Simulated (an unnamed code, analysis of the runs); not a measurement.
# A homologous series of junctions, from chain of 1 furan ring with thiolate ends, between Au (111) faces with adatoms, part 4 of 4

How fast does the conductance fall as the molecule grows?

unnamed code; DFT PBE, plane waves, PAW; relaxation of a junction, electrodes held but for their tips (the session's first sound run).

So far, conductance of the junction (G₀): step 3 (transmission, 83 atoms, molecule oligofuran 1, thiolate …) 0.858; step 6 (90 atoms, molecule oligofuran 2, thiolate ends, units 2) 0.698.

## Step 8: Relaxing the junction, 97 atoms, molecule oligofuran 3, thiolate ends, units 3

This step: DFT PBE, plane waves, PAW; relaxation of a junction, electrodes held but for their tips (unnamed code).

System of this step: chain of 3 furan rings with thiolate ends, between Au (111) faces with adatoms. The cell holds 97 atoms: 74 Au, 2 S, 12 C, 3 O and 6 H. Cell: a = 8.825 Å, b = 8.825 Å, c = 36.196 Å, α = 90.0°, β = 90.0°, γ = 60.0°. Electrodes: Au (111) 3x3 face with an adatom; the apex atoms were set 14.916 Å apart; the free molecule is Sc1ccc(-c2ccc(-c3ccc(S)o3)o2)o1. Regions: lower lead, 37 atoms (37 Au); bridge, 23 atoms (2 S, 12 C, 3 O and 6 H); upper lead, 37 atoms (37 Au). The structure is stacked along c, and the current runs across the ab planes.

The bridge and the electrodes' tips relax, while 72 atoms stay at the lead's spacing, so that the ends still repeat as a lead.

The input, input.yaml:

```yaml
crystal:
  lattice:
    - [8.8246926292, 0.0, 0.0]
    - [4.4123463146, 7.6424079975, 0.0]
    - [0.0, 0.0, 36.1961886104]
  atoms:
    - { symbol: Au, position: [0.722222222, 0.722222222, 0.0] }
    - { symbol: Au, position: [0.722222222, 0.055555556, 0.0] }
    - { symbol: Au, position: [0.722222222, 0.388888889, 0.0] }
    - { symbol: Au, position: [0.055555556, 0.722222222, 0.0] }
    - { symbol: Au, position: [0.055555556, 0.055555556, 0.0] }
    - { symbol: Au, position: [0.055555556, 0.388888889, 0.0] }
    - { symbol: Au, position: [0.388888889, 0.722222222, 0.0] }
    - { symbol: Au, position: [0.388888889, 0.055555556, 0.0] }
    - { symbol: Au, position: [0.388888889, 0.388888889, 0.0] }
    - { symbol: Au, position: [0.833333333, 0.833333333, 0.066354421] }
    - { symbol: Au, position: [0.833333333, 0.166666667, 0.066354421] }
    - { symbol: Au, position: [0.833333333, 0.5, 0.066354421] }
    - { symbol: Au, position: [0.166666667, 0.833333333, 0.066354421] }
    - { symbol: Au, position: [0.166666667, 0.166666667, 0.066354421] }
    - { symbol: Au, position: [0.166666667, 0.5, 0.066354421] }
    - { symbol: Au, position: [0.5, 0.833333333, 0.066354421] }
    - { symbol: Au, position: [0.5, 0.166666667, 0.066354421] }
    - { symbol: Au, position: [0.5, 0.5, 0.066354421] }
    - { symbol: Au, position: [0.944444444, 0.944444444, 0.132708841] }
    - { symbol: Au, position: [0.944444444, 0.277777778, 0.132708841] }
    - { symbol: Au, position: [0.944444444, 0.611111111, 0.132708841] }
    - { symbol: Au, position: [0.277777778, 0.944444444, 0.132708841] }
    - { symbol: Au, position: [0.277777778, 0.277777778, 0.132708841] }
    - { symbol: Au, position: [0.277777778, 0.611111111, 0.132708841] }
    - { symbol: Au, position: [0.611111111, 0.944444444, 0.132708841] }
    - { symbol: Au, position: [0.611111111, 0.277777778, 0.132708841] }
    - { symbol: Au, position: [0.611111111, 0.611111111, 0.132708841] }
    - { symbol: Au, position: [0.055555556, 0.055555556, 0.199063262] }
    - { symbol: Au, position: [0.055555556, 0.388888889, 0.199063262] }
    - { symbol: Au, position: [0.055555556, 0.722222222, 0.199063262] }
[... 61 atom lines left out ...]
    - { symbol: Au, position: [0.944444444, 0.611111111, 0.933645579] }
    - { symbol: Au, position: [0.944444444, 0.944444444, 0.933645579] }
    - { symbol: Au, position: [0.944444444, 0.277777778, 0.933645579] }
    - { symbol: Au, position: [0.277777778, 0.611111111, 0.933645579] }
    - { symbol: Au, position: [0.277777778, 0.944444444, 0.933645579] }
    - { symbol: Au, position: [0.277777778, 0.277777778, 0.933645579] }
kpoints:
  mp_grid: { grid: [2, 2, 1] }
scf:
  occupations: { method: fermi_dirac, width: 0.1 }
hamiltonian:
  xc: pbe
relax:
  constraints:
    - { sites: [0, 1, 2, 3, 4, 5, 6, 7, 8, 9, 10, 11, 12, 13, 14, 15, 16, 17, 18, 19, 20, 21, 22, 23, 24, 25, 26, 27, 28, 29, 30, 31, 32, 33, 34, 35, 61, 62, 63, 64, 65, 66, 67, 68, 69, 70, 71, 72, 73, 74, 75, 76, 77, 78, 79, 80, 81, 82, 83, 84, 85, 86, 87, 88, 89, 90, 91, 92, 93, 94, 95, 96] }
  f_tol: 0.05
  max_steps: 35
```

On the command line:

```sh
$ dft run input.yaml --threads 16 --pin off --max-ram 61440MiB --backend cuda --events-out ev --progress --plain --runs-dir out --max-vram 78GiB
```

Numbers of over 12 decimals in the logs are rounded to 6 here.

Log:

```text
Warning: the atoms were moved onto the symmetric positions of the space group found under crystal.symmetry.tolerance 1.0e-5 (fractional; no operation is sought that the atoms, as they stand in a round, miss by more than twice it, and no atom is moved by as much as it), and the run uses the moved positions. Before a round's move an operation carried an atom to 7.08e-5 Å from where it should land, the largest such dist [...]
[...]
SCF 1 converged in 11 iterations: F = -979649.053396 eV  dr2 = 2.56e-5
[...]
- { symbol: Au, position: [0.277777778, 0.944444444, 0.734582] }
    - { symbol: Au, position: [0.611111111, 0.277778, 0.734582] }
    - { symbol: Au, position: [0.611111111, 0.611111, 0.734582] }
    - { symbol: Au, position: [0.611111, 0.944444444, 0.734582] }
    - { symbol: Au, position: [0.944444, 0.277778, 0.734582] }
[...]
- { symbol: Au, position: [0.944444, 0.277778, 0.933646] }
    - { symbol: Au, position: [0.277778, 0.611111, 0.933646] }
    - { symbol: Au, position: [0.277777778, 0.944444444, 0.933646] }
    - { symbol: Au, position: [0.277778, 0.277778, 0.933646] }
[key lines of the parts left out:]
SCF converged after 4 iterations
```

Run time: 42 s. Hardware: 1 × NVIDIA GB200 with 16 threads of Arm Neoverse V2, shared host; peak memory 1.9 GiB.

Relaxation path:

| step | energy less that of the first step (eV) | largest force component (eV/Å) |
| --- | --- | --- |
| 1 | 0.0000 | 1.2513 |
| 2 | -0.4209 | 1.0069 |
| 3 | -0.6326 | 0.6795 |
| 4 | -0.6925 | 0.1103 |
| 5 | -0.7005 | 0.0719 |
| 6 | -0.7104 | 0.0720 |
| 7 | -0.7225 | 0.1276 |
| 8 | -0.7364 | 0.1001 |
| 9 | -0.7491 | 0.1228 |
| 10 | -0.7582 | 0.1141 |
| 11 | -0.7625 | 0.1290 |
| 12 | -0.7660 | 0.1700 |
| 13 | -0.7702 | 0.1172 |
| 14 | -0.7776 | 0.0494 |
| 15 | -0.7776 | 0.0495 |
| 16 | -0.7799 | 0.0554 |
| 17 | -0.7812 | 0.0381 |
| 18 | -0.7812 | 0.0380 |

The atoms that moved most (Å):

| atom | dx | dy | dz | length |
| --- | --- | --- | --- | --- |
| S54 | 0.968 | -1.231 | -0.375 | 1.610 |
| S38 | 0.968 | 1.231 | 0.375 | 1.610 |
| H60 | 1.189 | -0.984 | -0.043 | 1.544 |
| H55 | 1.189 | 0.983 | 0.043 | 1.544 |
| C52 | 1.203 | -0.905 | -0.177 | 1.516 |
| C39 | 1.203 | 0.905 | 0.177 | 1.516 |
| C51 | 1.243 | -0.837 | -0.099 | 1.501 |
| C40 | 1.243 | 0.837 | 0.099 | 1.501 |

The largest force component on a free atom ends at 0.038 eV/Å, under the limit of 0.05. The apex atoms end 15.09 Å apart, and their nearest bridge atoms lie at 2.32 Å (Au–S) and 2.32 Å (Au–S).

## Step 9: Transmission between the leads, 97 atoms, molecule oligofuran 3, thiolate ends, units 3

This step: DFT PBE, plane waves, PAW; transmission of a junction between electrodes (unnamed code).

The transmission is computed for this geometry in the same way.

The input, input.yaml:

```yaml
crystal:
  lattice:
    - [8.8246926292, 0.0, 0.0]
    - [4.4123463146, 7.6424079975, 0.0]
    - [0.0, 0.0, 36.1961886104]
  atoms:
    - { symbol: Au, position: [0.722222222, 0.722222222, 4.2e-09] }
    - { symbol: Au, position: [0.722222222, 0.055555556, 4.2e-09] }
    - { symbol: Au, position: [0.722222222, 0.388888889, 4.2e-09] }
    - { symbol: Au, position: [0.055555556, 0.722222222, 4.2e-09] }
    - { symbol: Au, position: [0.0555555555, 0.055555556, 4.2e-09] }
    - { symbol: Au, position: [0.0555555555, 0.388888889, 4.2e-09] }
    - { symbol: Au, position: [0.388888889, 0.722222222, 4.2e-09] }
    - { symbol: Au, position: [0.3888888885, 0.055555556, 4.2e-09] }
    - { symbol: Au, position: [0.388888889, 0.388888889, 4.2e-09] }
    - { symbol: Au, position: [0.8333333335, 0.833333333, 0.0663544247] }
    - { symbol: Au, position: [0.833333333, 0.166666667, 0.0663544247] }
    - { symbol: Au, position: [0.833333333, 0.5, 0.0663544247] }
    - { symbol: Au, position: [0.166666667, 0.833333333, 0.0663544247] }
    - { symbol: Au, position: [0.1666666665, 0.166666667, 0.0663544247] }
    - { symbol: Au, position: [0.166666667, 0.5, 0.0663544247] }
    - { symbol: Au, position: [0.5, 0.833333333, 0.0663544247] }
    - { symbol: Au, position: [0.5, 0.166666667, 0.0663544247] }
    - { symbol: Au, position: [0.5, 0.5, 0.0663544247] }
    - { symbol: Au, position: [0.9444444445, 0.944444444, 0.1327088452] }
    - { symbol: Au, position: [0.944444444, 0.277777778, 0.1327088452] }
    - { symbol: Au, position: [0.9444444445, 0.611111111, 0.1327088452] }
    - { symbol: Au, position: [0.277777778, 0.944444444, 0.1327088452] }
    - { symbol: Au, position: [0.277777778, 0.277777778, 0.1327088452] }
    - { symbol: Au, position: [0.277777778, 0.611111111, 0.1327088452] }
    - { symbol: Au, position: [0.6111111115, 0.944444444, 0.1327088452] }
    - { symbol: Au, position: [0.611111111, 0.277777778, 0.1327088452] }
    - { symbol: Au, position: [0.611111111, 0.611111111, 0.1327088452] }
    - { symbol: Au, position: [0.0555555555, 0.055555556, 0.1990632657] }
    - { symbol: Au, position: [0.0555555555, 0.388888889, 0.1990632657] }
    - { symbol: Au, position: [0.055555556, 0.722222222, 0.1990632657] }
[... 61 atom lines left out ...]
    - { symbol: Au, position: [0.9444444445, 0.611111111, 0.9336455832] }
    - { symbol: Au, position: [0.9444444445, 0.944444444, 0.9336455832] }
    - { symbol: Au, position: [0.944444444, 0.277777778, 0.9336455832] }
    - { symbol: Au, position: [0.277777778, 0.611111111, 0.9336455832] }
    - { symbol: Au, position: [0.277777778, 0.944444444, 0.9336455832] }
    - { symbol: Au, position: [0.277777778, 0.277777778, 0.9336455832] }
kpoints:
  mp_grid: { grid: [4, 4, 1] }
scf:
  occupations: { method: fermi_dirac, width: 0.1 }
hamiltonian:
  xc: pbe
output:
  transmission: { leads: [[88, 0]], e_range: [-0.7, 0.7], de: 0.035, kmesh: [4, 4] }
  dos: { projected: true, e_range: [-5, 4] }
  write_potential: true
  write_density: true
  volumetric_format: npy
```

Log:

```text
[...]
Crystal: 97 atoms, lattice volume = 2441.140 Å³
Basis set: ecut = 420 eV, 47671 PW (Γ)
Bands: 894, of which v1, the nominal top of the filled ones, is band 745 counted from 1 (744 counted from 0)
Symmetry: 2 space group operations
[...]
k-points: 7 of 16 (time reversal used)
[...]
basis      : 595 plane waves across, 54 finite elements along
  points     : 10, standing for a mesh of 4 x 4
  on the GPU : 9 of these points; the CPU solved the others: they were too small for the GPU, or it had no memory for them, could not solve them or had refused or failed an earlier call
[...]
filled         : 3.5 meV over the level at which it is neutral
    channels       : 7.687500e0 a spin
[...]
junction   : crystal 0 to crystal 0, -0.50 to 33.29 Å
    transmission   : 7.380649e-1 a spin
[...]
resistance     : 1.1565e-2 Ω µm² beyond half of each lead's own
[key lines of the parts left out:]
SCF converged after 11 iterations
```

It took 8.1 min on 1 × NVIDIA GB200 with 16 threads; peak memory 18 GiB.

The transmission, one spin by energy, zero at the Fermi level:

| energy (eV) | transmission, one spin |
| --- | --- |
| -0.700 | 0.382 |
| -0.595 | 0.159 |
| -0.490 | 0.116 |
| -0.385 | 0.135 |
| -0.315 | 0.178 |
| -0.210 | 0.260 |
| -0.105 | 0.657 |
| -0.035 | 0.943 |
| 0.000 | 0.738 |
| 0.105 | 0.191 |
| 0.210 | 0.0665 |
| 0.315 | 0.0960 |
| 0.385 | 0.0297 |
| 0.490 | 0.0106 |
| 0.595 | 0.00692 |
| 0.700 | 0.00526 |

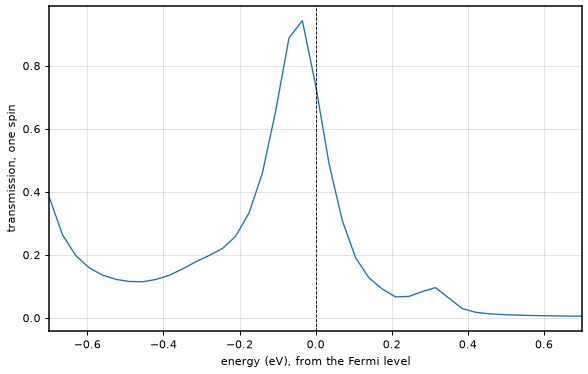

Transmission, one spin against energy.

The conductance is 0.686 G₀. The conductance is 0.98 times that of the last run that gave one. The lead's Hamiltonian steps by 22.3 meV, which the program lets pass, though it counts in the error estimate. The largest term of the program's error estimate is 38 %, from the steps of its leads' Hamiltonians or their offsets.

## Step 10: Side by side

Times are for 1 × NVIDIA GB200 with 16 threads of Arm Neoverse V2, shared host. The series side by side:

| no. | molecule | units | transmission at the Fermi level (a spin, zone mean) | potential step in the lower lead (meV) | junction conductance (S/m²) | conductance of the junction (G₀) | resistance-area product beyond the leads (Ω um²) | time | memory (GiB) |
| --- | --- | --- | --- | --- | --- | --- | --- | --- | --- |
| 1 | oligofuran 1, thiolate ends | 1 | 0.8945 | 24.3 | 9.86e13 | 0.8585 | 0.009007 | 2.7 min | 17 |
| 2 | oligofuran 2, thiolate ends | 2 | 0.8543 | 25.2 | 8.02e13 | 0.6977 | 0.01134 | 3.9 min | 19 |
| 3 | oligofuran 3, thiolate ends | 3 | 0.7381 | 22.3 | 7.88e13 | 0.6856 | 0.01157 | 8.1 min | 18 |

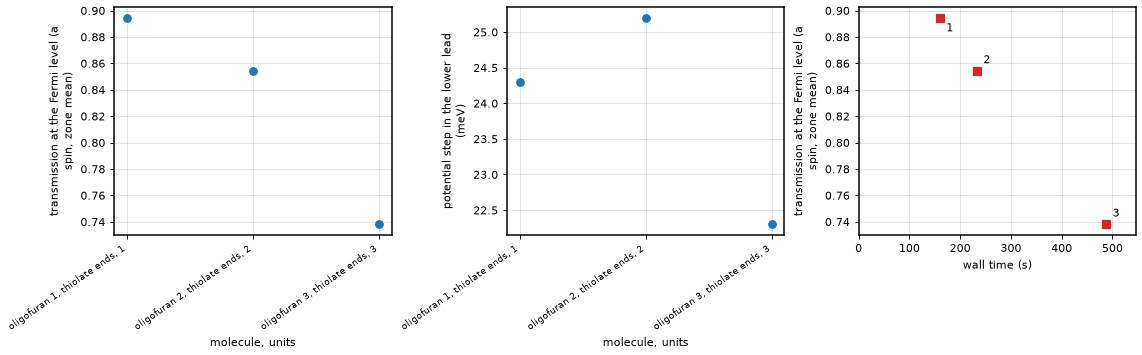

The series as plots; the last panel sets the first result against cost, with the runs numbered as in the table.

The runs together. Transmission against energy, zero at the Fermi level:

| energy (eV) | oligofuran 1, thiolate ends, 1 | oligofuran 2, thiolate ends, 2 | oligofuran 3, thiolate ends, 3 |
| --- | --- | --- | --- |
| -0.700 | 0.0817 | 0.0342 | 0.382 |
| -0.630 | 0.0922 | 0.0317 | 0.197 |
| -0.525 | 0.124 | 0.0323 | 0.122 |
| -0.455 | 0.170 | 0.0362 | 0.115 |
| -0.385 | 0.244 | 0.0462 | 0.135 |
| -0.280 | 0.368 | 0.0733 | 0.198 |
| -0.210 | 0.510 | 0.115 | 0.260 |
| -0.140 | 0.732 | 0.235 | 0.459 |
| -0.035 | 0.942 | 0.895 | 0.943 |
| 0.000 | 0.894 | 0.854 | 0.738 |
| 0.035 | 0.804 | 0.545 | 0.49 |
| 0.140 | 0.496 | 0.119 | 0.127 |
| 0.210 | 0.322 | 0.0628 | 0.0665 |
| 0.280 | 0.395 | 0.0556 | 0.0833 |
| 0.315 | 0.456 | 0.0449 | 0.0960 |
| 0.385 | 0.285 | 0.0253 | 0.0297 |
| 0.455 | 0.112 | 0.0164 | 0.0130 |
| 0.525 | 0.0756 | 0.0123 | 0.00897 |
| 0.630 | 0.0536 | 0.00879 | 0.00625 |
| 0.700 | 0.0451 | 0.00751 | 0.00526 |

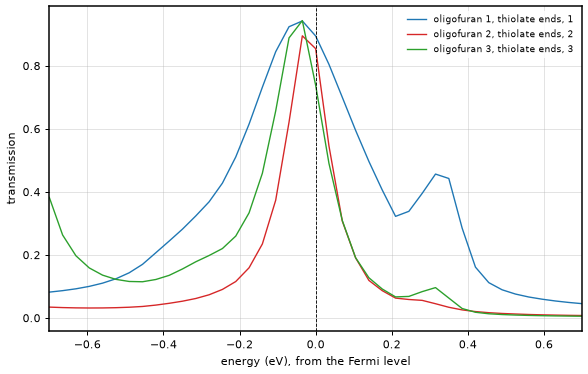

Transmission against energy.

## Step 11: Conductance and thermopower from T(E), 97 atoms

This step: Landauer integrals over the computed T(E), interpolated linearly between its energies (analysis of the runs above).

T(E) held rigid; rough near sharp steps of T(E). Conductance at 300 K against shift of the leads' level:

| shift of the leads' level (eV) | conductance at 300 K (G₀) |
| --- | --- |
| -0.350 | 0.158 |
| -0.300 | 0.189 |
| -0.250 | 0.233 |
| -0.200 | 0.313 |
| -0.150 | 0.462 |
| -0.100 | 0.667 |
| -0.050 | 0.788 |
| 0.000 | 0.679 |
| 0.050 | 0.445 |
| 0.100 | 0.251 |
| 0.150 | 0.141 |
| 0.200 | 0.0909 |
| 0.250 | 0.0780 |
| 0.300 | 0.0773 |
| 0.350 | 0.0592 |

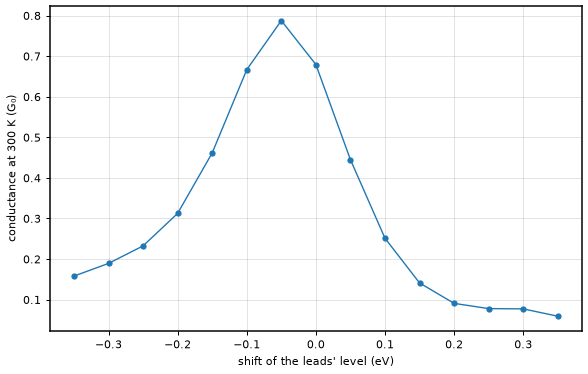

Conductance at 300 K against shift of the leads' level.

The thermopower is 38.5 μV/K. The Lorenz ratio is 0.71, where the Wiedemann-Franz law gives 1. These values rest on a semilocal level alignment and on the mesh across the current. Moving the level by up to 0.1 eV either way gives -37 to 87 μV/K.

## Step 12: The trend

This step: exponential fit of the conductance against length (analysis of the runs above).

A straight line through the logarithm tests for exponential decay.

Conductance at 300 K, interpolated from T(E) against repeat units:

| repeat units (unit) | conductance at 300 K, interpolated from T(E) (G₀) |
| --- | --- |
| 1.000 | 0.856 |
| 2.000 | 0.685 |
| 3.000 | 0.679 |

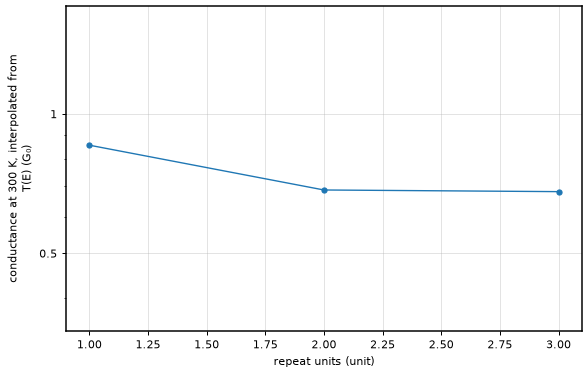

Conductance at 300 K, interpolated from T(E), plotted against repeat units.

Least-squares line through the logarithm of the conductance at 300 K, interpolated from T(E) (ln values against repeat units). The fit:

| slope | intercept | r.m.s. residual | points |
| --- | --- | --- | --- |
| -0.1154 | -0.07595 | 0.05061 | 3 |

By hand, from the ends of the series: β = ln(0.856 / 0.679) / (3 − 1) = 0.12 a unit.

## Step 13: The decay a length

The same fit against the distance of the apex atoms as built gives a decay per Å, which compares across series.

Table of conductance at 300 K, interpolated from T(E) by distance of the apex atoms as built:

| distance of the apex atoms as built (Å) | conductance at 300 K, interpolated from T(E) (G₀) |
| --- | --- |
| 7.34 | 0.856 |
| 9.62 | 0.685 |
| 14.92 | 0.679 |

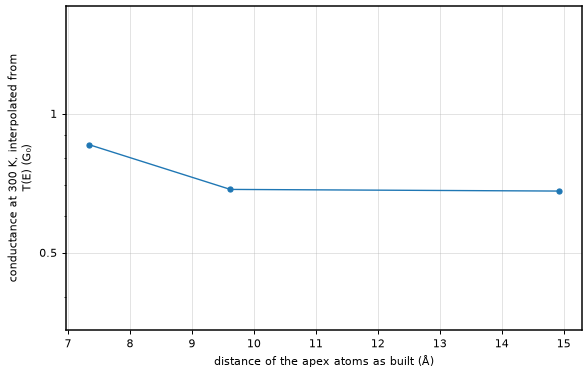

Conductance at 300 K, interpolated from T(E), plotted against distance of the apex atoms as built.

Least-squares line through the logarithm of the conductance at 300 K, interpolated from T(E) (ln values against distance of the apex atoms as built). The fit:

| slope | intercept | r.m.s. residual | points |
| --- | --- | --- | --- |
| -0.02538 | -0.03716 | 0.07047 | 3 |

The line has a slope of -0.0254 per Å in ln G, and the 3 points scatter about it by 0.070.

## Step 14: The trend of the thermopower

This step: linear fit of the thermopower against length (analysis of the runs above).

In tunnelling off resonance the thermopower changes about linearly with length; a straight line tests that.

Table of thermopower at 300 K by repeat units:

| repeat units (unit) | thermopower at 300 K (μV/K) |
| --- | --- |
| 1.000 | 12.1 |
| 2.000 | 22.9 |
| 3.000 | 38.5 |

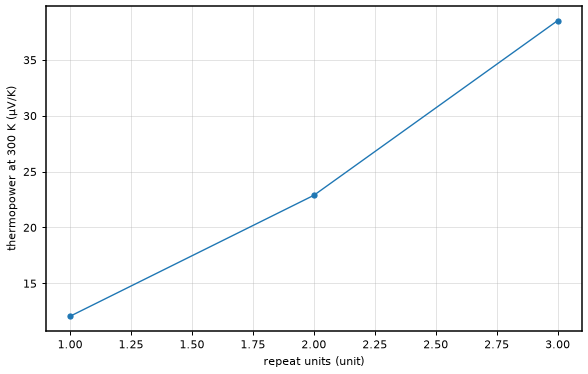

Thermopower at 300 K, plotted against repeat units.

Least-squares line through the thermopower at 300 K (values against repeat units). The fit:

| slope | intercept | r.m.s. residual | points |
| --- | --- | --- | --- |
| 13.22 | -1.96 | 1.135 | 3 |

The line has a slope of 13.2 μV/K a repeat unit, and the 3 points scatter about it by 1.1 μV/K.

## Step 15: What came out

```
conductance, chain of 1 furan ring with thiolate ends  : 0.858 G₀
thermopower, chain of 1 furan ring with thiolate ends  : 12.1 μV/K
conductance, chain of 2 furan rings with thiolate ends : 0.698 G₀
thermopower, chain of 2 furan rings with thiolate ends : 22.9 μV/K
conductance, chain of 3 furan rings with thiolate ends : 0.686 G₀
thermopower, chain of 3 furan rings with thiolate ends : 38.5 μV/K
decay constant a repeat unit                           : 0.12
decay constant a length                                : 0.025 per Å
```

What this shows: The fitted decay constant is 0.12 a repeat unit, or 0.025 per Å. The conductance changes little with length, as where states that span the bridge lie at the Fermi level. In the first junction the transmission at the Fermi level is large, so states of the bridge and its contacts reach the Fermi level; how far they do hangs on a level alignment that a semilocal functional gives only roughly. The mesh of 4 × 4 points across the current is coarse: where the lead's channel count steps, T(E) can show bumps that belong to the mesh. Transport is coherent and elastic here: the atoms are frozen, so scattering by vibrations plays no part. The free region is short: held atoms still bear up to 0.7 eV/Å after a relaxation. Spin-orbit coupling is left out, which matters for the bands of heavy atoms. In 1 run the program finds the step of the lead's Hamiltonian too large, so longer leads may change the transmission. One term of the program's error estimate for a conductance, of a junction or of the perfect wire, reaches 47 % in this session.

[Logs are printed without paths, hosts, clocks, repeated set-up lines and the standing remarks that a program may print on its own settings, such as how far it seeks lower states.]

[Hosts, paths, dates, database ids (printed as entryN), source tags and the programs' standing remarks are cut or masked in the printed files.]
